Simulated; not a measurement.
# Scatterers in a B chain started as a zigzag

Wanted: T(E), conductance and thermopower of the chain with each of a few defects.

Program: an electronic-structure code. Level of theory: DFT LDA, plane waves, PAW; relaxation of a chain's period, in the first sound run; inputs show where later runs differ. Results are calculated unless marked as measured.

## Step 1: Set-up

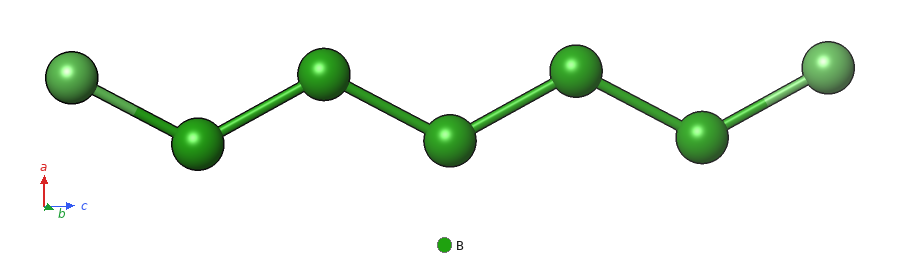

The starting structure, seen from the side, with the c axis across the page (boron green). 1×1×2 cells are drawn. Some periodic images of atoms are drawn too.

The cell holds 2 atoms: 2 B. Its edges and angles: a = 9.000 Å, b = 7.500 Å, c = 2.818 Å, α = 90.0°, β = 90.0°, γ = 90.0°. Vacuum lies along a and b. The structure's axis is c.

## Step 2: Relaxation of atoms and period

Band widths follow the bond lengths, so the chain is relaxed first. The atoms and the third cell vector are free; the box across stays fixed as vacuum. Moments are seeded so that a magnetic state can form if it lies lower. A Fermi-Dirac smearing is set since the result may be a metal. The pressure printed is a third of the stress's trace over the whole box, vacuum included; only the stress along the axis is relaxed.

input.yaml

```yaml
crystal:
  lattice:
    - [9.0, 0.0, 0.0]
    - [0.0, 7.5, 0.0]
    - [0.0, 0.0, 2.8183687164]
  atoms:
    - { symbol: B, position: [0.458373521, 0.5, 0.0], spin: 0.3 }
    - { symbol: B, position: [0.541626479, 0.5, 0.5], spin: 0.3 }
magnetization:
  spin_polarized: true
kpoints:
  mp_grid: { grid: [1, 1, 29] }
scf:
  occupations: { method: fermi_dirac, width: 0.05 }
hamiltonian:
  xc: lda
relax:
  cell: { fix: [a, b, alpha, beta, gamma] }
  max_steps: 60
```

Launch:

```sh
$ dft run input.yaml --threads 4 --pin off --max-ram 8192MiB --backend cpu --events-out ev --progress --plain --runs-dir out
```

Numbers of over 12 decimals in the logs are rounded to 6 here.

The log of the run:

```text
Engine: dft, x86_64-unknown-linux-gnu
Pseudopotentials: kind: paw
Pseudopotential: B, paw, valence charge 3, recommended cutoff 420 eV (normal), B.paw
Functional definition: SPW92
  exchange = slater_x
  correlation = pw_c
Crystal: 2 atoms, lattice volume = 190.240 Å³
Basis set: ecut = 420 eV, 3743 PW (Γ)
Bands: 8, of which v1, the nominal top of the filled ones, is band 3 counted from 1 (2 counted from 0)
Symmetry: 8 space group operations
Space group: Pmma (ITA 51), of the structure as read, at distance tolerance 5.8e-5 Å
Magnetic group: BNS 51.289 (UNI 387), of the structure as read, at distance tolerance 5.8e-5 Å
k-points: 15 of 29
Non-local potential: B, projectors of the file, l = 0: 2, l = 1: 2, l = 2: 1
PAW form: soft (Blöchl's): semilocal exchange-correlation on the pseudo side does not see the compensation charge
PAW frozen core: B, regenerated for the run's functional, and the local potential with it (the file was generated under x = pbe(κ = 0.804, μ = 0.219515), c = pbe(β = 0.066725))
PAW one-centre angular grid: B, 110 points (default); XC on 64 Gauss nodes
Initial density: superposition of atomic densities (neutral atoms: chi_scale 0, normalization atom)
Starting moments: Σ|m| = 0.6 μB on 2 of 2 sites
Initial wavefunctions: pseudopotential atomic-orbital guess
Functional: x = slater, c = lda
SCF iter   1: F=—  HF=-295.781110 eV  |F-HF|=—  |Δ(HF+E_count)|=         —  Δρ=2.43e-2 (↑2.02e-2 ↓2.43e-2)  dr2=4.67e0  dr2_m=2.12e-2  M=0.219 μB ∫|m|=0.219 μB  β_m=0.30  ethr=3.10e-3  ⟨swp⟩=5.9  Hψ=1991  notcnv=0
preconditioner: auto → LDOS  [metal: Δε(μ)=0.030 eV  Ē_g=10.312 eV  σ=0.050 eV  W_gap=0.15  n_scr=10 (ndim 8)  ℏωp=6.6 eV  f_vac=0.624  D(μ)=1.25/eV (n_scr^D=8)]
spin=Collinear: LDOS preconditioning applied to the charge; magnetization (m = ρ↑ − ρ↓) channel mixes plain (no charge-response kernel on spin).
SCF iter   2: F=—  HF=-294.581335 eV  |F-HF|=—  |Δ(HF+E_count)|=    1.20e0  Δρ=1.51e-2 (↑1.17e-2 ↓1.51e-2)  dr2=1.80e0  dr2_m=1.29e-2  M=0.181 μB ∫|m|=0.181 μB  β_m=0.30  ethr=3.10e-3  ⟨swp⟩=2.6  Hψ=723  notcnv=0  defer=12
SCF iter   3: F=—  HF=-293.924549 eV  |F-HF|=—  |Δ(HF+E_count)|=   6.57e-1  Δρ=5.53e-3 (↑5.25e-3 ↓5.53e-3)  dr2=1.58e-1  dr2_m=2.70e-3  M=0.223 μB ∫|m|=0.223 μB  β_m=0.30  ethr=3.10e-3  ⟨swp⟩=3.3  Hψ=615  notcnv=0  defer=12
SCF iter   4: F=—  HF=-293.996963 eV  |F-HF|=—  |Δ(HF+E_count)|=   7.24e-2  Δρ=6.04e-3 (↑5.12e-3 ↓6.04e-3)  dr2=3.31e-1  dr2_m=2.44e-3  M=0.177 μB ∫|m|=0.177 μB  β_m=0.30  ethr=2.63e-3  ⟨swp⟩=2.4  Hψ=605  notcnv=0  defer=12
SCF iter   5: F=—  HF=-293.936917 eV  |F-HF|=—  |Δ(HF+E_count)|=   6.00e-2  Δρ=4.33e-3 (↑4.33e-3 ↓4.16e-3)  dr2=1.30e-1  dr2_m=1.85e-3  M=0.143 μB ∫|m|=0.144 μB  β_m=0.30  ethr=2.63e-3  ⟨swp⟩=2.4  Hψ=481  notcnv=0  defer=12
SCF iter   6: F=—  HF=-293.903884 eV  |F-HF|=—  |Δ(HF+E_count)|=   3.30e-2  Δρ=1.00e-3 (↑3.72e-4 ↓1.00e-3)  dr2=9.45e-4  dr2_m=6.00e-4  M=0.179 μB ∫|m|=0.179 μB  β_m=1.00  ethr=2.16e-3  ⟨swp⟩=2.4  Hψ=492  notcnv=0  defer=12
SCF iter   7: F=—  HF=-293.906630 eV  |F-HF|=—  |Δ(HF+E_count)|=   2.75e-3  Δρ=8.76e-4 (↑8.76e-4 ↓8.12e-4)  dr2=5.23e-3  dr2_m=9.40e-5  M=0.151 μB ∫|m|=0.151 μB  β_m=0.30  ethr=1.58e-5  ⟨swp⟩=2.3  Hψ=474  notcnv=0  defer=12
SCF iter   8: F=—  HF=-293.905453 eV  |F-HF|=—  |Δ(HF+E_count)|=   1.18e-3  Δρ=2.16e-4 (↑2.16e-4 ↓1.42e-4)  dr2=5.78e-5  dr2_m=4.26e-5  M=0.154 μB ∫|m|=0.154 μB  β_m=1.00  ethr=1.58e-5  ⟨swp⟩=2.0  Hψ=436  notcnv=0  defer=12
SCF iter   9: F=—  HF=-293.905563 eV  |F-HF|=—  |Δ(HF+E_count)|=   1.10e-4  Δρ=9.19e-5 (↑9.19e-5 ↓8.52e-5)  dr2=5.64e-6  dr2_m=1.29e-5  M=0.145 μB ∫|m|=0.145 μB  β_m=0.30  ethr=9.63e-7  ⟨swp⟩=1.9  Hψ=305  notcnv=0  defer=12
SCF iter  10: F=—  HF=-293.905581 eV  |F-HF|=—  |Δ(HF+E_count)|=   1.81e-5  Δρ=8.30e-5 (↑7.58e-5 ↓8.30e-5)  dr2=2.80e-6  dr2_m=1.01e-5  M=0.143 μB ∫|m|=0.143 μB  β_m=0.30  ethr=9.40e-8  ⟨swp⟩=2.1  Hψ=320  notcnv=0  defer=12
Mixer restart at iter 10: flushing history
spin-set hold released at iteration 10 (site moments contracting): the magnetisation degrees of freedom join the quasi-Newton model from the next iteration; the mixer history was flushed
SCF iter  11: F=—  HF=-293.905593 eV  |F-HF|=—  |Δ(HF+E_count)|=   1.12e-5  Δρ=7.31e-5 (↑7.03e-5 ↓7.31e-5)  dr2=1.12e-6  dr2_m=8.64e-6  M=0.141 μB ∫|m|=0.142 μB  β_m=0.58  ethr=4.66e-8  ⟨swp⟩=1.4  Hψ=248  notcnv=0  defer=12
SCF iter  12: F=—  HF=-293.905622 eV  |F-HF|=—  |Δ(HF+E_count)|=   2.92e-5  Δρ=5.92e-5 (↑5.92e-5 ↓5.20e-5)  dr2=4.32e-7  dr2_m=5.33e-6  M=0.134 μB ∫|m|=0.134 μB  β_m=0.82  ethr=1.87e-8  ⟨swp⟩=2.5  Hψ=345  notcnv=0  defer=12
SCF iter  13: F=—  HF=-293.905634 eV  |F-HF|=—  |Δ(HF+E_count)|=   1.23e-5  Δρ=5.35e-5 (↑5.35e-5 ↓4.85e-5)  dr2=1.31e-7  dr2_m=4.52e-6  M=0.129 μB ∫|m|=0.129 μB  β_m=0.21  ethr=7.20e-9  ⟨swp⟩=2.8  Hψ=354  notcnv=0  defer=12
SCF iter  14: F=—  HF=-293.905643 eV  |F-HF|=—  |Δ(HF+E_count)|=   8.57e-6  Δρ=5.00e-5 (↑5.00e-5 ↓4.61e-5)  dr2=9.02e-8  dr2_m=4.03e-6  M=0.125 μB ∫|m|=0.125 μB  β_m=0.10  ethr=1.67e-9  ⟨swp⟩=5.0  Hψ=689  notcnv=0
SCF iter  15: F=—  HF=-293.905655 eV  |F-HF|=—  |Δ(HF+E_count)|=   1.26e-5  Δρ=4.44e-5 (↑4.44e-5 ↓4.15e-5)  dr2=9.27e-8  dr2_m=3.21e-6  M=0.119 μB ∫|m|=0.119 μB  β_m=0.25  ethr=1.50e-9  ⟨swp⟩=5.0  Hψ=712  notcnv=0
SCF iter  16: F=—  HF=-293.905693 eV  |F-HF|=—  |Δ(HF+E_count)|=   3.81e-5  Δρ=3.36e-5 (↑2.91e-5 ↓3.36e-5)  dr2=1.17e-7  dr2_m=1.70e-6  M=0.096 μB ∫|m|=0.096 μB  β_m=0.30  ethr=1.50e-9  ⟨swp⟩=6.1  Hψ=788  notcnv=0
SCF iter  17: F=—  HF=-293.905735 eV  |F-HF|=—  |Δ(HF+E_count)|=   4.16e-5  Δρ=3.63e-5 (↑1.42e-5 ↓3.63e-5)  dr2=2.45e-6  dr2_m=7.13e-7  M=0.061 μB ∫|m|=0.061 μB  β_m=0.35  ethr=1.50e-9  ⟨swp⟩=4.2  Hψ=502  notcnv=0  defer=12
SCF iter  18: F=—  HF=-293.905748 eV  |F-HF|=—  |Δ(HF+E_count)|=   1.25e-5  Δρ=3.86e-5 (↑1.65e-5 ↓3.86e-5)  dr2=4.65e-6  dr2_m=4.72e-7  M=0.047 μB ∫|m|=0.047 μB  β_m=0.36  ethr=1.50e-9  ⟨swp⟩=3.8  Hψ=458  notcnv=0  defer=12
SCF iter  19: F=-293.905747 eV  HF=-293.905753 eV  |F-HF|=5.85e-6  |Δ(HF+E_count)|=   5.66e-6  Δρ=4.90e-5 (↑3.25e-5 ↓4.90e-5)  dr2=1.00e-5  dr2_m=3.53e-7  M=0.041 μB ∫|m|=0.041 μB  β_m=0.22  ethr=1.50e-9  ⟨swp⟩=3.2  Hψ=410  notcnv=0  defer=12
SCF iter  20: F=-293.905748 eV  HF=-293.905755 eV  |F-HF|=7.01e-6  |Δ(HF+E_count)|=   2.12e-6  Δρ=5.11e-5 (↑3.63e-5 ↓5.11e-5)  dr2=1.18e-5  dr2_m=3.17e-7  M=0.039 μB ∫|m|=0.039 μB  β_m=0.06  ethr=1.50e-9  ⟨swp⟩=2.9  Hψ=365  notcnv=0  defer=12
[...]
iter 8 did not close the SCF: its close was put off for a magnetic moment that had not settled (scf_convergence_deferred on its scf_iter line)
SCF iter   8: F=-295.319905 eV  HF=-295.319905 eV  |F-HF|=7.88e-11  |Δ(HF+E_count)|=   1.75e-9  Δρ=2.00e-7 (↑2.00e-7 ↓1.91e-7)  dr2=3.48e-11  dr2_m=6.33e-11  M=-0.000 μB ∫|m|=0.000 μB  β_m=0.98  ethr=3.58e-12  ⟨swp⟩=1.0  Hψ=701  notcnv=0
SCF iter   9: F=-295.319905 eV  HF=-295.319905 eV  |F-HF|=3.52e-12  |Δ(HF+E_count)|=  1.48e-10  Δρ=4.40e-8 (↑3.46e-8 ↓4.40e-8)  dr2=1.25e-12  dr2_m=2.65e-12  M=-0.000 μB ∫|m|=0.000 μB  ethr=1.00e-12  ⟨swp⟩=1.0  Hψ=676  notcnv=0
the starting moments were not kept: the SCF closed with an absolute magnetisation of 3.1e-6 μB, where they sum to 0.6 μB in size (2 sites). That is at most 0.1 of that sum. Measured as dr2_m measures the in/out step, that magnetisation stands 1.3e-12 eV from none, at or under the dr2_threshold of 2.0e-7 eV: it is no larger than a step whose dr2_m would equal this threshold.
SCF 3 converged in 9 iterations: F = -295.319905 eV  dr2 = 1.25e-12
  greatest PAW one-centre occupation: 0.617 electrons in one spin orbital (limit 2), on the B atom at site 1 (counted from 0), in its partial waves of l = 0
relax step   3: F+E_penalty+E_count = -295.31990493 eV  Δ(F+E_penalty+E_count) = -6.417e-1 eV  max|allowed force component| = 5.101e-1 eV/Å  Δτ_max = 0.1975 Å  P = +1.454 GPa  Ω = 199.880 Å³  energy of the carried Pulay correction = -1.295e-3 eV  fix = [a, b, alpha, beta, gamma]  reactions: a -0.059, b +0.038 GPa  (9 SCF iters, dr2 threshold 2.00e-7 eV, accepted)
[...]
relax step   4: F+E_penalty+E_count = -295.46433916 eV  Δ(F+E_penalty+E_count) = -1.444e-1 eV  max|allowed force component| = 6.441e-2 eV/Å  Δτ_max = 0.0668 Å  P = -0.261 GPa  Ω = 209.228 Å³  energy of the carried Pulay correction = -2.490e-3 eV  fix = [a, b, alpha, beta, gamma]  reactions: a -0.007, b +0.034 GPa  (9 SCF iters, dr2 threshold 2.00e-7 eV, accepted)
[...]
relax step   5: F+E_penalty+E_count = -295.46876113 eV  Δ(F+E_penalty+E_count) = -4.422e-3 eV  max|allowed force component| = 8.804e-3 eV/Å  Δτ_max = 0.0052 Å  P = +0.021 GPa  Ω = 207.657 Å³  energy of the carried Pulay correction = -2.293e-3 eV  fix = [a, b, alpha, beta, gamma]  reactions: a -0.005, b +0.035 GPa  (7 SCF iters, dr2 threshold 2.00e-7 eV, accepted)
[...]
relax step   6: F+E_penalty+E_count = -295.47320035 eV  Δ(F+E_penalty+E_count) = -4.439e-3 eV  max|allowed force component| = 8.782e-3 eV/Å  Δτ_max = 0.0000 Å  P = +0.046 GPa  Ω = 207.657 Å³  fix = [a, b, alpha, beta, gamma]  reactions: a +0.008, b +0.046 GPa  stress off target by 8.37e-2 GPa on what of the cell is left free  SCF on the basis re-selected at this cell (its energy is not comparable with the rows above)  (5 SCF iters)
[...]
relax step   7: F+E_penalty+E_count = -295.47322694 eV  Δ(F+E_penalty+E_count) = -2.659e-5 eV  max|allowed force component| = 5.906e-4 eV/Å  Δτ_max = 0.0008 Å  P = +0.019 GPa  Ω = 207.804 Å³  energy of the carried Pulay correction = -2.105e-5 eV  fix = [a, b, alpha, beta, gamma]  reactions: a +0.008, b +0.046 GPa  (7 SCF iters, dr2 threshold 1.75e-8 eV, accepted)
iter 1 solved again at ethr=1.21e-7 eV; its pass at ethr=3.10e-3 eV (dr2=7.24e-6 eV) is discarded
SCF iter   1: F=—  HF=-295.473248 eV  |F-HF|=—  |Δ(HF+E_count)|=         —  Δρ=5.71e-7 (↑5.71e-7 ↓5.71e-7)  dr2=2.17e-10  dr2_m=8.54e-14  M=-0.000 μB ∫|m|=0.000 μB  β_m=0.30  ethr=1.21e-7  ⟨swp⟩=3.3  Hψ=2612  notcnv=0
eigensolver tolerance schedule: the retry pair's looser diagonalisation over-reported the residual by 33293.22 of it (diagonalisation noise at an unbounded share of the residual, at the tolerance the schedule requests for it); recorded, not acted on — ethr = c·dr2/N_el stays at c = 1.0e-1
preconditioner: auto → none  [insulator: Δε(μ)=0.264 eV  Ē_g=9.430 eV  σ=0.050 eV  W_gap=0.72  n_scr=10 (ndim 8)  ℏωp=6.3 eV  f_vac=0.692  D(μ)=1.15/eV (n_scr^D=4)  ε∞_Penn≈1.4]
SCF iter   2: F=—  HF=-295.473245 eV  |F-HF|=—  |Δ(HF+E_count)|=   2.79e-6  Δρ=3.96e-7 (↑3.96e-7 ↓3.96e-7)  dr2=9.86e-11  dr2_m=6.68e-14  M=-0.000 μB ∫|m|=0.000 μB  β_m=0.49  ethr=3.62e-12  ⟨swp⟩=3.4  Hψ=444  notcnv=0
SCF iter   3: F=-295.473246 eV  HF=-295.473246 eV  |F-HF|=7.33e-8  |Δ(HF+E_count)|=   3.95e-7  Δρ=1.43e-7 (↑1.43e-7 ↓1.43e-7)  dr2=1.11e-11  dr2_m=2.28e-14  M=-0.000 μB ∫|m|=0.000 μB  ethr=1.00e-12  ⟨swp⟩=4.3  Hψ=951  notcnv=0
the starting moments were not kept: the SCF closed with an absolute magnetisation of 3.0e-7 μB, where they sum to 0.6 μB in size (2 sites). That is at most 0.1 of that sum. Measured as dr2_m measures the in/out step, that magnetisation stands 1.1e-14 eV from none, at or under the dr2_threshold of 2.0e-11 eV: it is no larger than a step whose dr2_m would equal this threshold.
SCF 8 converged in 3 iterations: F = -295.473246 eV  dr2 = 1.11e-11
relax step   8: F+E_penalty+E_count = -295.47324578 eV  Δ(F+E_penalty+E_count) = -1.884e-5 eV  max|allowed force component| = 5.904e-4 eV/Å  Δτ_max = 0.0000 Å  P = +0.019 GPa  Ω = 207.804 Å³  fix = [a, b, alpha, beta, gamma]  reactions: a +0.008, b +0.046 GPa  stress off target by 3.79e-3 GPa on what of the cell is left free  SCF on the basis re-selected at this cell (its energy is not comparable with the rows above)  (3 SCF iters)
basis re-selected at this cell: Δ(F+E_penalty+E_count) = -1.884e-5 eV, ΔP = +0.000 GPa vs the last step (what re-selecting the basis moved, of the pressure what is left beyond the Pulay correction that the steps carried, after the strain that the cell walked since its last selection, with what the two solves' SCF thresholds leave and, on support functions, any second-order correction that the steps lacked; it is no m [...]
SCF converged after 3 iterations
Magnetization: -0.0000 μB (3.0000 up, 3.0000 down)
Absolute magnetization: 0.0000 μB (∫|ρ↑−ρ↓|, with the PAW one-centre terms)
Spin contamination: 0.0000 ħ² per cell (⟨S²⟩ above its minimum at these occupations)
Per-site moments (μB) at R_I (Å): [(-3.258317244804474e-8, 0.634956), (-3.258317244194684e-8, 0.634956)]
Free energy (F): -295.473246 eV
Harris-Foulkes:  -295.473246 eV  (|F-HF|=7.33e-8)
Internal energy: -295.464098 eV  (E = F + TS)
E sigma→0 (E₀):  -295.468672 eV
Entropy (-TS):   -0.009148 eV (-4.574 meV/atom)
Fermi energy:    -4.987758 eV
--- Per-component energies (eV) ---
  E_band       = -52.881480
  E_kinetic    = 88.154448
  E_local      = -409.640261  (includes V_loc(G=0)·N_el)
  E_nonlocal   = 28.319204
  E_hartree    = 157.852200
  E_xc         = -58.537437
  E_vxc        = -68.993385  (∫ρ·V_xc dr)
  E_paw        = -145.342332  (= ΣΔE_a)
  E_vpaw       = -6.425864  (= ΣTr[D̂ρ^β])
  E_aug_tail   = -0.000007  (compensation charges beyond the density's cutoff)
  E_ewald      = 43.638418
  E_core_change = 0.091669  (= ΣΔE_core)
  E_smearing   = -0.009148  (= −TS)
  E_closure    = -0.000000  (closes the sum)
  Σ components = -295.473246   (vs F -295.473246, Δ=0.00e0)
--- Forces (eV/Å), atoms counted from 1 ---
  atom   1  B      0.00059038     0.00000000     0.00000000
  atom   2  B     -0.00059038     0.00000000     0.00000000
  max |Σ_I F_I| component: 1.08e-19 eV/Å
--- Stress (GPa, compression-positive) ---
        0.007862       0.000000       0.000000
        0.000000       0.046123       0.000000
        0.000000       0.000000       0.003795
  P = ⅓ Tr σ = 0.0193 GPa (0.193 kbar)
--- Relaxed structure (6 steps of the walk, 6 accepted, 2 SCFs on fresh bases) ---
  F+E_penalty+E_count = -295.47324578 eV   max|allowed force component| = 5.904e-4 eV/Å   (the final SCF, on the basis selected at the relaxed cell)
  cell:  # Å, volume = 207.8037 Å³
    - [9.0, 0.0, 0.0]
    - [0.0, 7.5, 0.0]
    - [0.0, 0.0, 3.078573]
  atoms:
    - { symbol: B, position: [0.499994, 0.5, 0.0] }
    - { symbol: B, position: [0.500006, 0.5, 0.5] }
```

It took 10 s on 4 threads of Intel Xeon Platinum 8259CL at 2.50GHz (Skylake/Cascade Lake), shared host; peak memory 0.46 GiB.

The steps of the relaxation:

| step | energy less that of the first step (eV) | largest force component (eV/Å) | pressure (GPa) | volume (Å³) |
| --- | --- | --- | --- | --- |
| 1 | 0.0000 | 3.0784 | -0.45 | 190.24 |
| 2 | -0.7724 | 3.0099 | -0.22 | 199.44 |
| 3 | -1.4141 | 0.5101 | 1.45 | 199.88 |
| 4 | -1.5586 | 0.0644 | -0.26 | 209.23 |
| 5 | -1.5630 | 0.0088 | 0.02 | 207.66 |
| 6* | -1.5674 | 0.0088 | 0.05 | 207.66 |
| 7 | -1.5675 | 0.0006 | 0.02 | 207.80 |
| 8* | -1.5675 | 0.0006 | 0.02 | 207.80 |

Relaxation steps marked * repeat the geometry before them on a plane-wave basis chosen anew for their cell, so energy and pressure can jump there.

The run keeps the 8 symmetry operations that it works with, so distortions that break them were not tested.

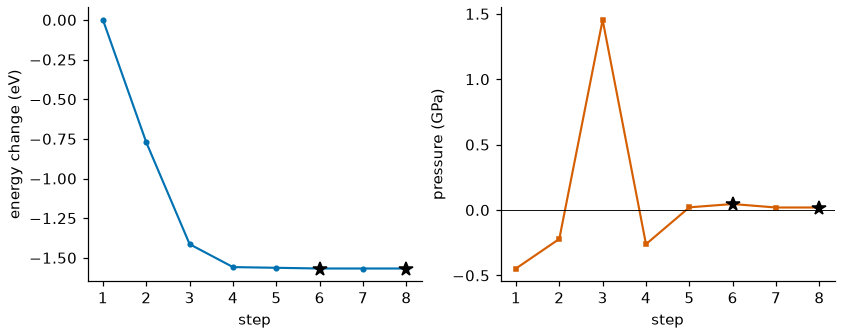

Energy and pressure along the relaxation. Stars mark steps on a basis chosen anew.

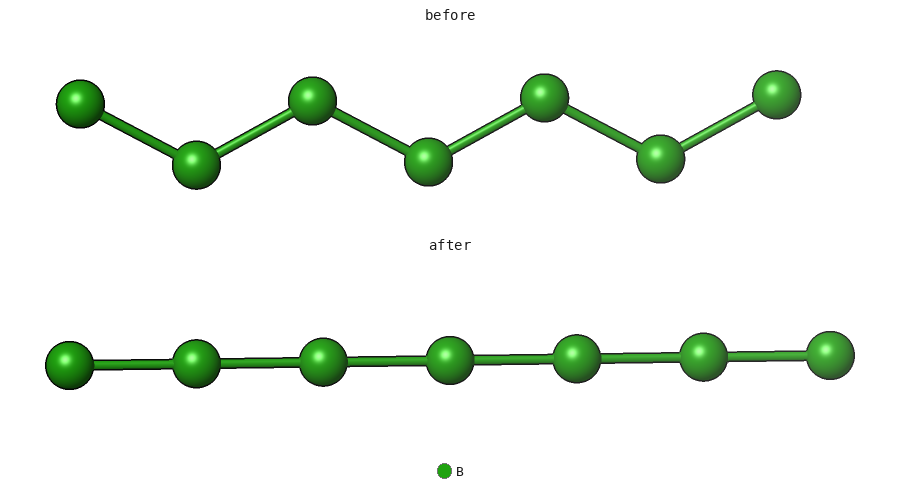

The structure before and after the relaxation, drawn at the same scale.

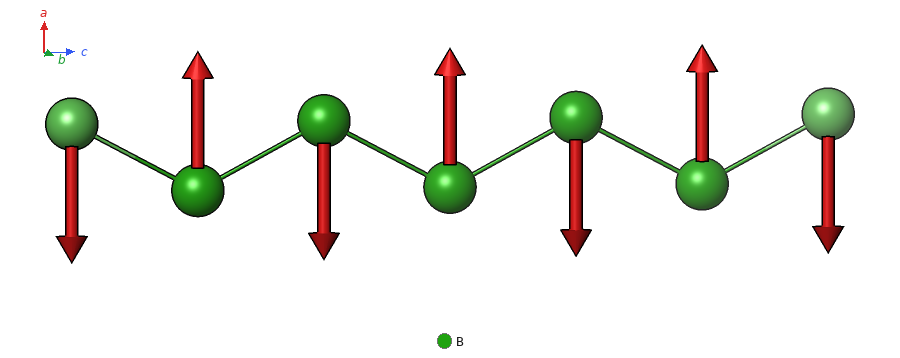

Displacements in the relaxation, exaggerated, measured against the changing cell; the longest in the cell stands for 0.37 Å. 1×1×2 cells are drawn. Some periodic images of atoms are drawn too.

| cell as run | before | after | change |
| --- | --- | --- | --- |
| c (Å) | 2.818 | 3.079 | +9.2 % |

The atoms that moved most (Å, along periodic axes as changes of fractional coordinates times the final cell, across vacuum about the mean position):

| atom | dx | dy | dz | length |
| --- | --- | --- | --- | --- |
| B1 | 0.375 | 0.000 | 0.000 | 0.375 |
| B2 | -0.375 | 0.000 | 0.000 | 0.375 |

Final coordinates:

```xyz
2
Lattice="9.0000 0.0000 0.0000 0.0000 7.5000 0.0000 0.0000 0.0000 3.0786" Properties=species:S:1:pos:R:3
B     4.4999    3.7500    0.0000
B     4.5001    3.7500    1.5393
```

This step gave:

* energy at zero smearing: -295.4687 eV
* cell length along the wire: 3.079 Å

The cell's length comes to 3.079 Å with no moment. The two atoms stand evenly on a line, so the true period is half of it.

[end of part 1 of 3]

[Logs are printed without paths, hosts, clocks, repeated set-up lines and the standing remarks that a program may print on its own settings, such as how far it seeks lower states.]

[Hosts, paths, dates, database ids (printed as entryN), source tags and the programs' standing remarks are cut or masked in the printed files.]
